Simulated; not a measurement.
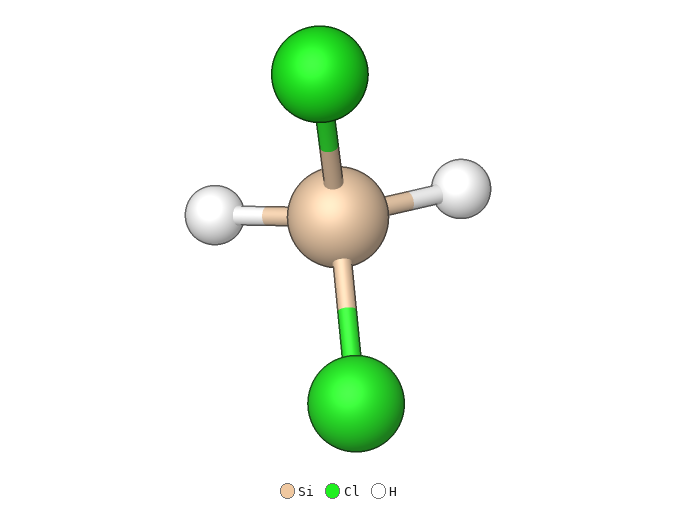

The geometry was computed by an optimisation with PBE0-D4/def2-TZVP. Properties computed with RKS PBE0-D4/def2-TZVPP.

Q: What is the HOMO energy (Kohn–Sham orbital)?

A: −9.10 eV.

Q: Give the LUMO energy (Kohn–Sham orbital) at this level.

A: 0.05 eV.

A run of the PBE0-D4/def2-TZVPP calculation behind this (5 atoms in its input) took 1.1 s (wall time) on 4 threads of Arm Neoverse V2. The host was shared, so the time is rough. The program was a development build.
